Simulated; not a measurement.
## Geometry relaxation, with input and output: Ga₄IN₄ (part 1 of 2)

- system: Ga₄IN₄ (slab, 9 atoms in the cell)
- method: DFT PBE+D3(BJ), scalar-relativistic, plane waves, PAW, PAW set soft_1, spin-polarised

The input holds or restrains some coordinates. Forces given for the steps count only the free coordinates. Figures and captions count atoms from 1; the log counts them from 0 in places.

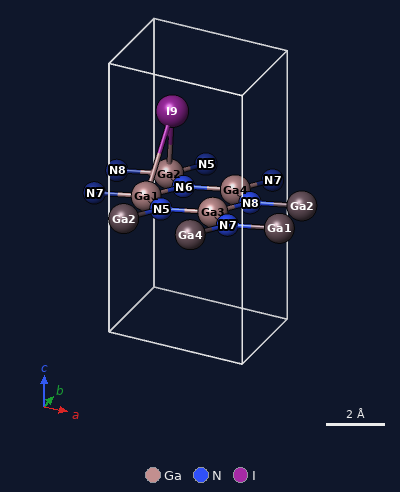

*The input geometry (ball-and-stick view of the cell of the calculation, with the vacuum cut short, seen slightly off an axis; neighbours outside the cell are drawn fainter; atoms are numbered from 1 in the order of the input). An atom can appear more than once, as a periodic image.*

Key numbers

```tsv
quantity	value
outcome	converged under the restraints of the input
electrons treated	89
free energy	−24182.1769 eV
work function, top face	6.04 eV
work function, bottom face	4.63 eV
Fermi energy	−2.079 eV
gap on the k-point mesh	0.74 eV
net moment of the cell	1.00 μB
integrated absolute moment	1.09 μB
final volume	552.08 Å³
work function (upper face)	6.04 eV
largest force (length of the vector) at the end, held atoms and coordinates included	1.099 eV/Å
hardware	2 threads of AMD EPYC (Zen 5), 32 GiB of memory available, shared host
wall time	69 s (CPU time 2.3 min)
peak memory	1.4 GiB
```

Input file
```yaml
crystal:
  lattice:
    - [6.4131456562, -1.0e-10, 0.0]
    - [-3.206572828, 5.5539470564, 0.0]
    - [0.0, 0.0, 15.5]
  atoms:
    - { symbol: Ga, position: [0.1666666667, 0.3333333333, 0.2580645161] }
    - { symbol: Ga, position: [0.1666666667, 0.8333333333, 0.2580645161] }
    - { symbol: Ga, position: [0.6666666667, 0.3333333333, 0.2580645161] }
    - { symbol: Ga, position: [0.6666666667, 0.8333333333, 0.2580645161] }
    - { symbol: "N", position: [0.3333333333, 0.1666666667, 0.2580645161] }
    - { symbol: "N", position: [0.3333333333, 0.6666666667, 0.2580645161] }
    - { symbol: "N", position: [0.8333333333, 0.1666666667, 0.2580645161] }
    - { symbol: "N", position: [0.8333333333, 0.6666666667, 0.2580645161] }
    - { symbol: I, position: [0.25, 0.6666666667, 0.4257814899], spin: 1.0 }
basis:
  ecutwfc: 420
kpoints:
  mp_grid: { grid: [6, 6, 1] }
hamiltonian:
  xc: pbe
  pseudopotentials: { kind: paw, paw: { folder: soft_1 } }
  dispersion: d3bj
scf:
  occupations: { method: gaussian, width: 0.05 }
output:
  forces: true
  eigenvalues: true
  populations: true
magnetization:
  spin_polarized: true
relax:
  adjacent_minimum: "off"
  f_tol: 0.025
  max_steps: 16
  constraints: [{ sites: [0, 1, 2, 3, 4, 5, 6, 7] }, { sites: [8], fix: xy }]
efield:
  axis: 3
  dipole_correction: true
  ramp_width: 0.04
```

Launched with:
```bash
dft run input.yaml --threads 2 --pin off --max-ram 6144MiB --backend cpu --events-out ev --progress --plain --runs-dir out
```

Output
```
Engine: dft, x86_64-unknown-linux-gnu
Pseudopotentials: kind: paw
Pseudopotential: Ga, paw, valence charge 13, recommended cutoff 420 eV (normal), [file]
Pseudopotential: N, paw, valence charge 5, recommended cutoff 420 eV (normal), [file]
Pseudopotential: I, paw, valence charge 17, recommended cutoff 420 eV (normal), [file]
Functional definition: PBE
  parameter kappa = 0.804
  parameter beta = 0.06672455060314922
  exchange = pbe_x(kappa = kappa, mu = beta*pi^2/3)
  correlation = pbe_c(beta = beta)
Crystal: 9 atoms, lattice volume = 552.083 Å³
Basis set: ecut = 420 eV, 10863 PW (Γ), exchange–correlation on 90×90×216 points (8 copies of the dense FFT grid, shifted against one another)
Bands: 54, of which v1, the nominal top of the filled ones, is band 45 counted from 1 (44 counted from 0)
Symmetry: 1 space group operations
k-points: 20 of 36 (time reversal used)
Non-local potential: Ga, projectors of the file, l = 0: 2, l = 1: 2, l = 2: 3, l = 3: 1
Non-local potential: N, projectors of the file, l = 0: 2, l = 1: 2, l = 2: 1
Non-local potential: I, projectors of the file, l = 0: 2, l = 1: 2, l = 2: 2, l = 3: 1
PAW form: soft (Blöchl's): semilocal exchange-correlation on the pseudo side does not see the compensation charge
PAW one-centre angular grid: Ga, 590 points (default); XC on 64 Gauss nodes
PAW one-centre angular grid: N, 110 points (default); XC on 64 Gauss nodes
PAW one-centre angular grid: I, 590 points (default); XC on 64 Gauss nodes
Initial density: superposition of atomic densities (neutral atoms: chi_scale 0, normalization atom)
Starting moments: Σ|m| = 1 μB on 1 of 9 sites
Initial wavefunctions: pseudopotential atomic-orbital guess
Functional: x = pbe(κ = 0.804, μ = 0.2195149727645171), c = pbe(β = 0.06672455060314922)
SCF iter   1: F=—  HF=-24192.846698 eV  |F-HF|=—  |Δ(HF+E_count)|=         —  Δρ=4.02e-2 (↑4.02e-2 ↓3.87e-2)  dr2=4.19e1  dr2_m=5.33e-1  M=0.946 μB ∫|m|=0.966 μB  β_m=0.30  ethr=3.10e-3  p=0.000 e·Å  D=3.87e-7 V/Å  ΔV_dip=-0.00 eV  dr2_dipole=6.13e-2  V_vac-E_F(+/−)=6.91/6.91 eV  ⟨swp⟩=7.2  Hψ=9587  notcnv=0  defer=11
efield: sawtooth ramp at fractional position 0.8219 (placed from the atoms, in the widest stretch of the axis that holds none; the zero of the levels goes with the place), width 0.0400; the density the first Hamiltonian is built on has a dipole p = 0.000 e·Å; the dipole correction subtracts the counter field D = 3.87e-7 V/Å, which shifts the + side's vacuum level by -0.00 eV against the − side's; the planar-averaged density in the ramp window peaks in size at 9.1e-6 e/Å³
preconditioner: auto → Resta (q_TF=auto, 2.013 Å⁻¹)  ε∞=1.9  [insulator: Δε(μ)=0.074 eV  Ē_g=14.684 eV  σ=0.050 eV  W_gap=0.63  n_scr=80 (ndim 8)  ℏωp=14.0 eV  f_vac=0.649  D(μ)=2.31/eV (n_scr^D=4)  ε∞_Penn≈1.9  vacuum switching on, ρ_ref=1.6e-2 e/Å³]
spin=Collinear: Resta preconditioning applied to the charge; magnetization (m = ρ↑ − ρ↓) channel mixes plain (no charge-response kernel on spin).
SCF iter   2: F=—  HF=-24182.607735 eV  |F-HF|=—  |Δ(HF+E_count)|=    1.02e1  Δρ=1.55e-2 (↑1.41e-2 ↓1.55e-2)  dr2=3.25e0  dr2_m=3.79e-1  M=0.999 μB ∫|m|=1.023 μB  β_m=0.30  ethr=3.10e-3  p=0.108 e·Å  D=3.54e-2 V/Å  ΔV_dip=-0.55 eV  dr2_dipole=1.22e-1  V_vac-E_F(+/−)=5.66/6.21 eV  ⟨swp⟩=4.0  Hψ=5117  notcnv=0  defer=88  κ⁻¹=1.0e0(r=1)
SCF iter   3: F=—  HF=-24182.096073 eV  |F-HF|=—  |Δ(HF+E_count)|=   5.12e-1  Δρ=1.02e-2 (↑9.52e-3 ↓1.02e-2)  dr2=7.44e-1  dr2_m=1.82e-1  M=1.000 μB ∫|m|=1.036 μB  β_m=0.30  ethr=3.10e-3  p=-0.096 e·Å  D=-3.15e-2 V/Å  ΔV_dip=0.49 eV  dr2_dipole=9.24e-3  V_vac-E_F(+/−)=5.77/5.28 eV  ⟨swp⟩=2.9  Hψ=3286  notcnv=0  defer=85  κ⁻¹=3.2e-2(r=2)
SCF iter   4: F=—  HF=-24182.074178 eV  |F-HF|=—  |Δ(HF+E_count)|=   2.19e-2  Δρ=6.74e-3 (↑5.95e-3 ↓6.74e-3)  dr2=2.47e-1  dr2_m=9.62e-2  M=1.000 μB ∫|m|=1.047 μB  β_m=0.30  ethr=8.36e-4  p=-0.172 e·Å  D=-5.64e-2 V/Å  ΔV_dip=0.87 eV  dr2_dipole=1.40e-3  V_vac-E_F(+/−)=5.70/4.83 eV  ⟨swp⟩=2.1  Hψ=2820  notcnv=0  defer=86  κ⁻¹=4.5e-3(r=3)
SCF iter   5: F=—  HF=-24182.085459 eV  |F-HF|=—  |Δ(HF+E_count)|=   1.13e-2  Δρ=3.32e-3 (↑3.26e-3 ↓3.32e-3)  dr2=1.37e-2  dr2_m=5.07e-2  M=1.000 μB ∫|m|=1.059 μB  β_m=1.20  ethr=2.78e-4  p=-0.243 e·Å  D=-7.97e-2 V/Å  ΔV_dip=1.24 eV  dr2_dipole=4.27e-4  V_vac-E_F(+/−)=5.68/4.44 eV  ⟨swp⟩=4.2  Hψ=4074  notcnv=0  defer=86
Mixer restart at iter 5: flushing history
spin-set hold released at iteration 5 (site moments contracting): the magnetisation degrees of freedom join the quasi-Newton model from the next iteration; the mixer history was flushed
SCF iter   6: F=—  HF=-24182.095991 eV  |F-HF|=—  |Δ(HF+E_count)|=   1.05e-2  Δρ=8.87e-4 (↑7.30e-4 ↓8.87e-4)  dr2=6.58e-3  dr2_m=1.12e-3  M=1.000 μB ∫|m|=1.096 μB  β_m=1.20  ethr=1.54e-5  p=-0.235 e·Å  D=-7.69e-2 V/Å  ΔV_dip=1.19 eV  dr2_dipole=1.70e-4  V_vac-E_F(+/−)=5.65/4.46 eV  ⟨swp⟩=2.0  Hψ=4057  notcnv=0  defer=86  κ⁻¹=1.0e0(r=1)
density mixer auto → broyden: gapped, with many states about μ (density of states about μ 0.28 of a free-electron gas's, 80 screened modes)
SCF iter   7: F=—  HF=-24182.107316 eV  |F-HF|=—  |Δ(HF+E_count)|=   1.13e-2  Δρ=4.87e-4 (↑4.71e-4 ↓4.87e-4)  dr2=3.49e-3  dr2_m=2.88e-5  M=1.000 μB ∫|m|=1.100 μB  β_m=1.20  ethr=7.40e-6  p=-0.241 e·Å  D=-7.89e-2 V/Å  ΔV_dip=1.22 eV  dr2_dipole=6.59e-5  V_vac-E_F(+/−)=5.66/4.44 eV  ⟨swp⟩=2.1  Hψ=2649  notcnv=0  defer=85  κ⁻¹=2.4e-2(r=2)
SCF iter   8: F=—  HF=-24182.113715 eV  |F-HF|=—  |Δ(HF+E_count)|=   6.40e-3  Δρ=2.37e-4 (↑2.32e-4 ↓2.37e-4)  dr2=9.87e-4  dr2_m=7.09e-6  M=1.000 μB ∫|m|=1.102 μB  β_m=1.20  ethr=3.92e-6  p=-0.249 e·Å  D=-8.15e-2 V/Å  ΔV_dip=1.26 eV  dr2_dipole=5.70e-6  V_vac-E_F(+/−)=5.67/4.41 eV  ⟨swp⟩=2.0  Hψ=2572  notcnv=0  defer=85  κ⁻¹=6.2e-3(r=3)
SCF iter   9: F=—  HF=-24182.115945 eV  |F-HF|=—  |Δ(HF+E_count)|=   2.23e-3  Δρ=4.96e-5 (↑4.90e-5 ↓4.96e-5)  dr2=4.37e-5  dr2_m=1.65e-6  M=1.000 μB ∫|m|=1.102 μB  β_m=1.20  ethr=1.11e-6  p=-0.254 e·Å  D=-8.33e-2 V/Å  ΔV_dip=1.29 eV  dr2_dipole=5.21e-7  V_vac-E_F(+/−)=5.67/4.38 eV  ⟨swp⟩=2.0  Hψ=3656  notcnv=0  defer=85  κ⁻¹=1.8e-3(r=4)
SCF iter  10: F=—  HF=-24182.115970 eV  |F-HF|=—  |Δ(HF+E_count)|=   2.48e-5  Δρ=3.30e-5 (↑3.30e-5 ↓3.15e-5)  dr2=9.74e-6  dr2_m=2.77e-8  M=1.000 μB ∫|m|=1.102 μB  β_m=1.20  ethr=1.76e-8  p=-0.255 e·Å  D=-8.37e-2 V/Å  ΔV_dip=1.30 eV  dr2_dipole=1.86e-8  V_vac-E_F(+/−)=5.67/4.37 eV  ⟨swp⟩=16.1  Hψ=12039  notcnv=0  κ⁻¹=7.8e-5(r=5)
SCF iter  11: F=-24182.116000 eV  HF=-24182.115992 eV  |F-HF|=7.94e-6  |Δ(HF+E_count)|=   2.23e-5  Δρ=1.94e-5 (↑1.75e-5 ↓1.94e-5)  dr2=3.24e-6  dr2_m=3.76e-8  M=1.000 μB ∫|m|=1.102 μB  ethr=1.09e-8  p=-0.255 e·Å  D=-8.37e-2 V/Å  ΔV_dip=1.30 eV  dr2_dipole=2.97e-8  V_vac-E_F(+/−)=5.67/4.37 eV  ⟨swp⟩=6.8  Hψ=7380  notcnv=0
SCF 1 converged in 11 iterations: F = -24182.116000 eV  dr2 = 3.24e-6
  greatest PAW one-centre occupation: 0.999 electrons in one spin orbital (limit 2), on the I atom at site 8 (counted from 0), in its partial waves of l = 2
relax step   1: F+E_penalty+E_count = -24182.11600028 eV  Δ(F+E_penalty+E_count) = +0.000e0 eV  max|allowed force component| = 7.562e-1 eV/Å  Δτ_max = 0.0000 Å  (11 SCF iters, dr2 threshold 1.56e-5 eV, accepted)
Initial density: handed on by an earlier stage of this run
Starting moments: Σ|m| = 1 μB on 1 of 9 sites; this step starts from the density that it was given
Initial wavefunctions: those handed on with the density
iter 1 solved again at ethr=6.65e-5 eV; its pass at ethr=3.10e-3 eV (dr2=5.92e-2 eV) is discarded
SCF iter   1: F=—  HF=-24182.091431 eV  |F-HF|=—  |Δ(HF+E_count)|=         —  Δρ=6.08e-3 (↑3.45e-3 ↓6.08e-3)  dr2=5.41e-2  dr2_m=1.08e-1  M=1.000 μB ∫|m|=1.099 μB  β_m=1.20  ethr=6.65e-5  p=-0.255 e·Å  D=-8.37e-2 V/Å  ΔV_dip=1.30 eV  dr2_dipole=3.32e-3  V_vac-E_F(+/−)=6.00/4.70 eV  ⟨swp⟩=1.8  Hψ=7796  notcnv=0  defer=91
efield: sawtooth ramp at fractional position 0.8219 (handed on by an earlier solve), width 0.0400; the density the first Hamiltonian is built on has a dipole p = -0.255 e·Å; the dipole correction subtracts the counter field D = -8.37e-2 V/Å, which shifts the + side's vacuum level by +1.30 eV against the − side's; the planar-averaged density in the ramp window peaks in size at 6.2e-6 e/Å³
preconditioner: auto → Resta (q_TF=auto, 2.013 Å⁻¹)  ε∞=2.0  [insulator: Δε(μ)=0.680 eV  Ē_g=14.346 eV  σ=0.050 eV  W_gap=1.00  n_scr=80 (ndim 8)  ℏωp=14.0 eV  f_vac=0.671  D(μ)=0.00/eV (n_scr^D=0)  ε∞_Penn≈2.0  vacuum switching on, ρ_ref=1.5e-2 e/Å³]
spin=Collinear: Resta preconditioning applied to the charge; magnetization (m = ρ↑ − ρ↓) channel mixes plain (no charge-response kernel on spin).
SCF iter   2: F=—  HF=-24182.177529 eV  |F-HF|=—  |Δ(HF+E_count)|=   8.61e-2  Δρ=1.42e-3 (↑1.42e-3 ↓9.24e-4)  dr2=1.48e-2  dr2_m=1.79e-3  M=1.000 μB ∫|m|=1.110 μB  β_m=1.20  ethr=6.08e-5  p=-0.283 e·Å  D=-9.27e-2 V/Å  ΔV_dip=1.44 eV  dr2_dipole=9.13e-6  V_vac-E_F(+/−)=6.08/4.64 eV  ⟨swp⟩=3.0  Hψ=4506  notcnv=0  defer=91  κ⁻¹=1.0e0(r=1)
density mixer auto → broyden: gapped, with many states about μ (density of states about μ 0.46 of a free-electron gas's, 80 screened modes)
SCF iter   3: F=—  HF=-24182.176859 eV  |F-HF|=—  |Δ(HF+E_count)|=   6.70e-4  Δρ=7.03e-4 (↑6.29e-4 ↓7.03e-4)  dr2=5.68e-3  dr2_m=2.21e-5  M=1.000 μB ∫|m|=1.110 μB  β_m=1.20  ethr=1.66e-5  p=-0.281 e·Å  D=-9.23e-2 V/Å  ΔV_dip=1.43 eV  dr2_dipole=2.14e-5  V_vac-E_F(+/−)=6.07/4.64 eV  ⟨swp⟩=2.0  Hψ=3280  notcnv=0  defer=91  κ⁻¹=2.6e-2(r=2)
SCF iter   4: F=—  HF=-24182.176236 eV  |F-HF|=—  |Δ(HF+E_count)|=   6.23e-4  Δρ=2.74e-4 (↑2.70e-4 ↓2.74e-4)  dr2=1.04e-3  dr2_m=2.91e-5  M=1.000 μB ∫|m|=1.109 μB  β_m=1.20  ethr=6.38e-6  p=-0.277 e·Å  D=-9.08e-2 V/Å  ΔV_dip=1.41 eV  dr2_dipole=7.80e-6  V_vac-E_F(+/−)=6.06/4.65 eV  ⟨swp⟩=2.0  Hψ=3878  notcnv=0  defer=92  κ⁻¹=5.1e-3(r=3)
SCF iter   5: F=—  HF=-24182.176384 eV  |F-HF|=—  |Δ(HF+E_count)|=   1.48e-4  Δρ=1.47e-4 (↑1.42e-4 ↓1.47e-4)  dr2=3.21e-4  dr2_m=1.09e-6  M=1.000 μB ∫|m|=1.109 μB  β_m=1.20  ethr=1.16e-6  p=-0.278 e·Å  D=-9.10e-2 V/Å  ΔV_dip=1.41 eV  dr2_dipole=1.00e-6  V_vac-E_F(+/−)=6.06/4.65 eV  ⟨swp⟩=2.0  Hψ=3150  notcnv=0  defer=93  κ⁻¹=1.9e-3(r=4)
SCF iter   6: F=—  HF=-24182.176491 eV  |F-HF|=—  |Δ(HF+E_count)|=   1.07e-4  Δρ=6.94e-5 (↑6.68e-5 ↓6.94e-5)  dr2=6.57e-5  dr2_m=1.15e-6  M=1.000 μB ∫|m|=1.110 μB  β_m=1.20  ethr=3.61e-7  p=-0.278 e·Å  D=-9.11e-2 V/Å  ΔV_dip=1.41 eV  dr2_dipole=3.61e-7  V_vac-E_F(+/−)=6.06/4.65 eV  ⟨swp⟩=2.0  Hψ=3781  notcnv=0  defer=93  κ⁻¹=2.0e-4(r=5)
SCF iter   7: F=-24182.176522 eV  HF=-24182.176521 eV  |F-HF|=1.10e-6  |Δ(HF+E_count)|=   2.94e-5  Δρ=2.84e-5 (↑2.84e-5 ↓2.71e-5)  dr2=9.37e-6  dr2_m=1.20e-7  M=1.000 μB ∫|m|=1.110 μB  ethr=4.02e-8  p=-0.278 e·Å  D=-9.10e-2 V/Å  ΔV_dip=1.41 eV  dr2_dipole=2.25e-7  V_vac-E_F(+/−)=6.06/4.65 eV  ⟨swp⟩=15.0  Hψ=9449  notcnv=0
SCF 2 converged in 7 iterations: F = -24182.176522 eV  dr2 = 9.37e-6
relax step   2: F+E_penalty+E_count = -24182.17652173 eV  Δ(F+E_penalty+E_count) = -6.052e-2 eV  max|allowed force component| = 5.117e-2 eV/Å  Δτ_max = 0.1950 Å  (7 SCF iters, dr2 threshold 3.57e-5 eV, accepted)
SCF iter   1: F=—  HF=-24182.176603 eV  |F-HF|=—  |Δ(HF+E_count)|=         —  Δρ=4.04e-4 (↑1.96e-4 ↓4.04e-4)  dr2=2.30e-4  dr2_m=4.12e-4  M=1.000 μB ∫|m|=1.109 μB  β_m=1.20  ethr=2.17e-6  p=-0.278 e·Å  D=-9.10e-2 V/Å  ΔV_dip=1.41 eV  dr2_dipole=5.58e-6  V_vac-E_F(+/−)=6.04/4.63 eV  ⟨swp⟩=2.8  Hψ=5047  notcnv=0  defer=92
efield: sawtooth ramp at fractional position 0.8219 (handed on by an earlier solve), width 0.0400; the density the first Hamiltonian is built on has a dipole p = -0.278 e·Å; the dipole correction subtracts the counter field D = -9.10e-2 V/Å, which shifts the + side's vacuum level by +1.41 eV against the − side's; the planar-averaged density in the ramp window peaks in size at 6.4e-6 e/Å³
preconditioner: auto → Resta (q_TF=auto, 2.013 Å⁻¹)  ε∞=2.0  [insulator: Δε(μ)=0.746 eV  Ē_g=14.356 eV  σ=0.050 eV  W_gap=1.00  n_scr=80 (ndim 8)  ℏωp=14.0 eV  f_vac=0.671  D(μ)=0.00/eV (n_scr^D=0)  ε∞_Penn≈2.0  vacuum switching on, ρ_ref=1.5e-2 e/Å³]
spin=Collinear: Resta preconditioning applied to the charge; magnetization (m = ρ↑ − ρ↓) channel mixes plain (no charge-response kernel on spin).
SCF iter   2: F=—  HF=-24182.176917 eV  |F-HF|=—  |Δ(HF+E_count)|=   3.14e-4  Δρ=1.06e-4 (↑1.06e-4 ↓6.20e-5)  dr2=6.24e-5  dr2_m=6.21e-6  M=1.000 μB ∫|m|=1.109 μB  β_m=1.20  ethr=2.58e-7  p=-0.277 e·Å  D=-9.06e-2 V/Å  ΔV_dip=1.40 eV  dr2_dipole=3.73e-10  V_vac-E_F(+/−)=6.04/4.63 eV  ⟨swp⟩=2.5  Hψ=4320  notcnv=0  defer=92  κ⁻¹=1.0e0(r=1)
density mixer auto → broyden: gapped, with many states about μ (density of states about μ 0.45 of a free-electron gas's, 80 screened modes)
SCF iter   3: F=—  HF=-24182.176906 eV  |F-HF|=—  |Δ(HF+E_count)|=   1.09e-5  Δρ=5.14e-5 (↑4.47e-5 ↓5.14e-5)  dr2=2.06e-5  dr2_m=1.20e-7  M=1.000 μB ∫|m|=1.109 μB  β_m=1.20  ethr=7.01e-8  p=-0.277 e·Å  D=-9.06e-2 V/Å  ΔV_dip=1.40 eV  dr2_dipole=1.05e-7  V_vac-E_F(+/−)=6.04/4.63 eV  ⟨swp⟩=2.0  Hψ=3748  notcnv=0  defer=92  κ⁻¹=3.4e-2(r=2)
SCF iter   4: F=—  HF=-24182.176902 eV  |F-HF|=—  |Δ(HF+E_count)|=   4.31e-6  Δρ=1.65e-5 (↑1.65e-5 ↓1.59e-5)  dr2=2.79e-6  dr2_m=6.12e-8  M=1.000 μB ∫|m|=1.109 μB  β_m=1.20  ethr=2.32e-8  p=-0.277 e·Å  D=-9.07e-2 V/Å  ΔV_dip=1.41 eV  dr2_dipole=2.43e-10  V_vac-E_F(+/−)=6.04/4.63 eV  ⟨swp⟩=2.0  Hψ=3848  notcnv=0  defer=92  κ⁻¹=4.5e-3(r=3)
SCF iter   5: F=—  HF=-24182.176902 eV  |F-HF|=—  |Δ(HF+E_count)|=   3.47e-7  Δρ=8.01e-6 (↑7.66e-6 ↓8.01e-6)  dr2=7.82e-7  dr2_m=2.35e-9  M=1.000 μB ∫|m|=1.109 μB  β_m=1.20  ethr=3.13e-9  p=-0.277 e·Å  D=-9.07e-2 V/Å  ΔV_dip=1.41 eV  dr2_dipole=3.11e-10  V_vac-E_F(+/−)=6.04/4.63 eV  ⟨swp⟩=2.0  Hψ=3713  notcnv=0  defer=92  κ⁻¹=1.3e-3(r=4)
SCF iter   6: F=—  HF=-24182.176902 eV  |F-HF|=—  |Δ(HF+E_count)|=   3.19e-7  Δρ=3.56e-6 (↑3.20e-6 ↓3.56e-6)  dr2=1.54e-7  dr2_m=3.47e-9  M=1.000 μB ∫|m|=1.109 μB  β_m=1.20  ethr=8.79e-10  p=-0.277 e·Å  D=-9.07e-2 V/Å  ΔV_dip=1.41 eV  dr2_dipole=1.79e-9  V_vac-E_F(+/−)=6.04/4.63 eV  ⟨swp⟩=2.0  Hψ=3808  notcnv=0  defer=92  κ⁻¹=1.4e-4(r=5)
SCF iter   7: F=-24182.176903 eV  HF=-24182.176903 eV  |F-HF|=1.32e-8  |Δ(HF+E_count)|=   1.00e-7  Δρ=1.62e-6 (↑1.62e-6 ↓1.49e-6)  dr2=2.88e-8  dr2_m=3.34e-10  M=1.000 μB ∫|m|=1.109 μB  ethr=1.12e-10  p=-0.277 e·Å  D=-9.08e-2 V/Å  ΔV_dip=1.41 eV  dr2_dipole=6.95e-10  V_vac-E_F(+/−)=6.04/4.63 eV  ⟨swp⟩=12.1  Hψ=7949  notcnv=0
SCF 3 converged in 7 iterations: F = -24182.176903 eV  dr2 = 2.88e-8
relax step   3: F+E_penalty+E_count = -24182.17690253 eV  Δ(F+E_penalty+E_count) = -3.808e-4 eV  max|allowed force component| = 1.506e-2 eV/Å  Δτ_max = 0.0116 Å  (7 SCF iters, accepted)
```
